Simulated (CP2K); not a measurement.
# Core excitations of N-methylacetamide at the C K edge

N-methylacetamide (C₃H₇NO) as a free molecule: its C 1s excitations, computed by linear-response time-dependent DFT in CP2K (PBE with 45 % exact exchange, aug-cc-pVDZ basis) at a relaxed geometry; the core level is corrected by the GW2X method. Each line is drawn as a Gaussian of 0.4 eV full width. Dashed lines mark the ionisation thresholds.

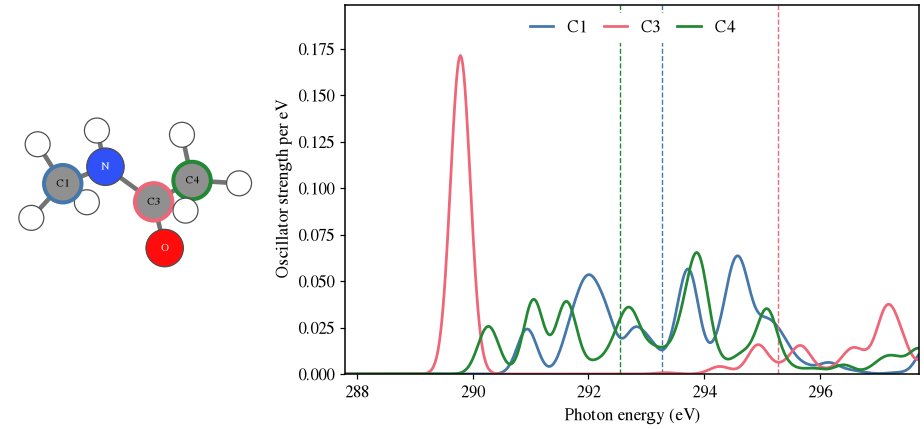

The first maxima lie at 289.8 eV for C3 (bonded to C, N and O), 290.3 eV for C4 (bonded to C and three H) and 290.9 eV for C1 (bonded to N and three H). The level of C3 is the deepest: its ionisation energy, 295.3 eV, exceeds that of C4 by 2.7 eV. C 1s lines computed in this way lie anywhere from about right to 2.5 eV too high, depending on the molecule; vibrations are left out. Lines above the threshold stand for a continuum and depend on the basis set.

Run time: 28 s on 2 threads of Arm Neoverse V2, shared host (CP2K, core-level spectrum, PBEh(45%), all-electron, C3H7NO, 12 atoms, basis aug-cc-pVDZ).
